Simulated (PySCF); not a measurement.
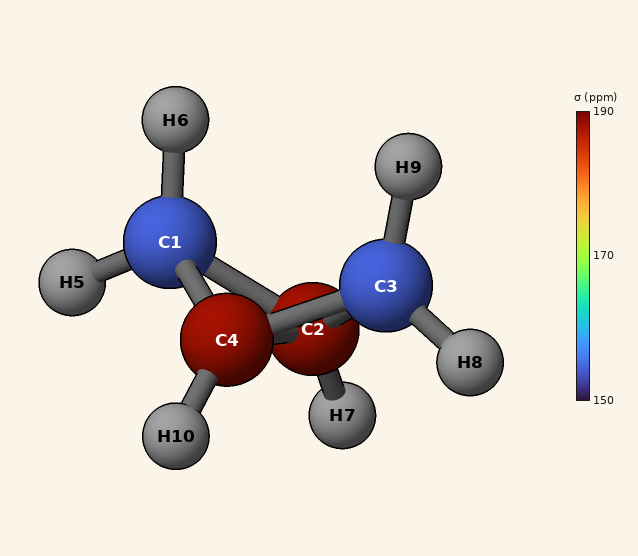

Atoms are coloured by their isotropic NMR shieldings (C only, the others grey). Computed geometry: PBE0-D3(BJ)/def2-TZVP optimisation. No frequency run is at hand to confirm it as a minimum. Method: GIAO PBE0/pcSseg-2 NMR shielding, non-relativistic, gas phase (PySCF 2.14.0).

Give the isotropic NMR shieldings of the C atoms atom by atom.

```csv
atom,σ (ppm)
C1,154.4
C2,188.0
C3,154.4
C4,188.0
```

The PBE0/pcSseg-2 NMR shielding run behind this (10 atoms in its input) needed 15 s on one thread of Arm Neoverse V1, with a peak memory of 1.1 GiB. The host was shared with other jobs.
